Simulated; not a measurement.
```xyz
15

Al   -0.3659   -0.4876   -0.8249
C     0.3873    1.9337    0.6503
C    -1.7093   -0.9954    0.5046
C     1.4601   -1.1900   -0.7759
H    -0.0261    1.8818   -0.3632
H    -0.8331    0.3423   -2.1067
H    -0.2844    2.5357    1.2602
H     0.4903    0.9500    1.1135
H     1.3712    2.3964    0.5935
H    -2.4149   -0.1835    0.7049
H    -1.2716   -1.3082    1.4567
H    -2.3041   -1.8385    0.1337
H     2.1873   -0.4685   -1.1598
H     1.5375   -2.0781   -1.4143
H     1.7755   -1.4900    0.2274
```

The product side of a reaction path; geometry: PBE0-D4/def2-TZVP.

Computed with RKS PBE0-D4/def2-TZVPP.

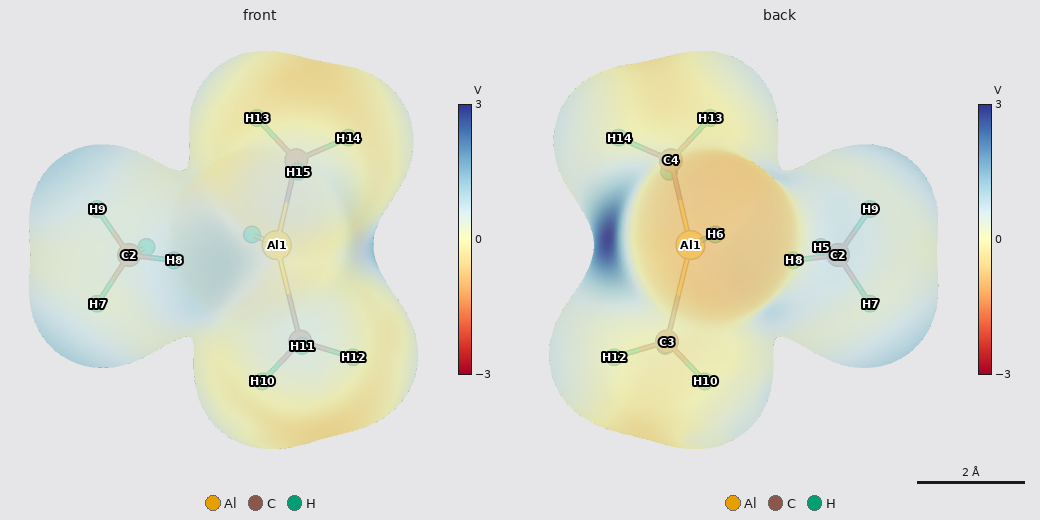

C2H7Al···CH4. The molecular electrostatic potential painted on the density surface at 0.002 e/bohr³, seen from the front and from behind; the colour scale runs from red (negative) to blue (positive).

Question: Describe the electrostatic potential map.

Answer: The most negative region (about −0.8 V, or −18 kcal/mol for a unit charge) lies over H6, the most positive (about +2.8 V, or +65 kcal/mol for a unit charge) over Al1.

Timing: the PBE0-D4/def2-TZVPP run behind this (15 atoms in its input) took 1.5 s on 8 threads of Arm Neoverse V2. The command was `dft run in.yaml --threads 8 --pin off --events-out ev --progress --plain --max-ram 19148MiB`. The host was shared, and the program was a development build.
